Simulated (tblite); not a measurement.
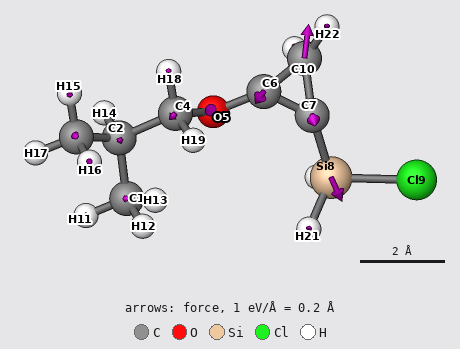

Starting geometry of C$_{7}$H$_{13}$ClOSi with the computed forces as purple arrows. A ball-and-stick model, seen at a tilt.

All numbers below come from GFN2-xTB geometry optimisation, gas phase (tblite). 

Q: Is this structure relaxed? If not, where do the atoms go?

A: It isn't relaxed: the largest force vector, on a C atom, is 4.18 eV/Å. The final displacements have little in common with the starting forces (cosine between the two patterns 0.05). The atom that moves furthest after the best rigid fit is an H atom (1.53 Å). By element the largest moves are H 1.53 Å, O 1.32 Å, C 1.00 Å, Cl 0.95 Å, Si 0.87 Å. Some distances before and after: C–C 1.418 → 1.534 Å, C–Si 1.761 → 1.841 Å, C–O 1.365 → 1.314 Å, C–C 1.446 → 1.476 Å. Bond angles that change, for instance: O–C–C 122.0° → 151.7°, C–C–Si 134.8° → 152.5°, O–C–C 128.6° → 141.9°. Among other motions, torsion angles change about C–O by about 80°. Over 229 geometry steps the energy falls by 44.8 kcal/mol.

Cost: the GFN2-xTB geometry optimisation behind this (23 atoms in its input) took 2.9 s of wall time on one thread of Arm Neoverse V1, with a peak memory of 0.18 GiB. The host was shared with other jobs, which can slow a run.
